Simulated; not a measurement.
# The band structure of H-GeGe-H chair bilayer

H-GeGe-H chair bilayer, a = 4.046 Å in the plane. The plot shows bands calculated with the PBE functional (a plane-wave cutoff of 420 eV and 12 × 12 × 1 k-points). Zero is the top of the valence band.

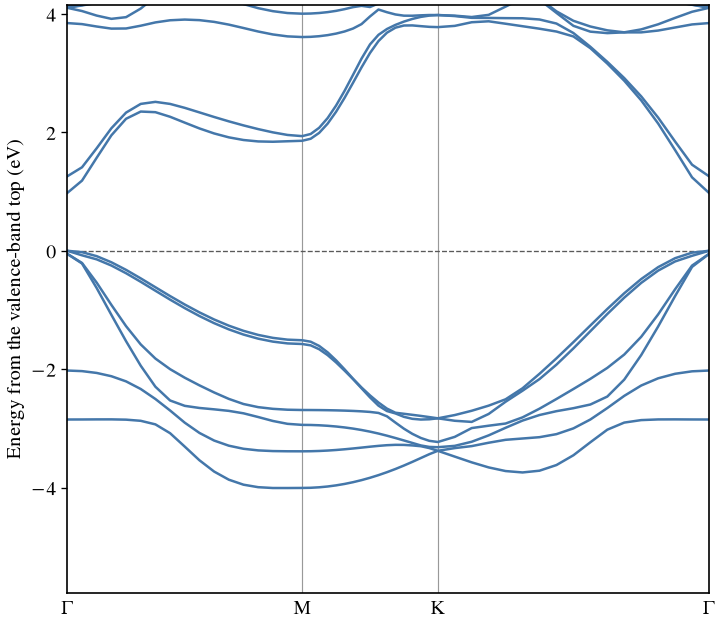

Both band edges lie at Γ on this path. The gap is 0.98 eV and direct on this path, to within 0.01 eV. The uppermost set of filled bands, six in number, spans 4.0 eV on these lines. Gaps from PBE tend to fall short of measured ones, often by a third or more. Spin–orbit coupling isn't included.

```
point  highest filled (eV)  lowest empty (eV)  difference (eV)
    Γ                 0.00               0.98             0.98
    M                −1.51               1.86             3.37
    K                −2.83               3.78             6.61
```

The run (SCF, bands and DOS, PBE-D3(BJ), GeH, 8 atoms, k-mesh 12×12×1, cutoff 420 eV) took 49 s on 4 threads of Arm Neoverse V1, shared host.
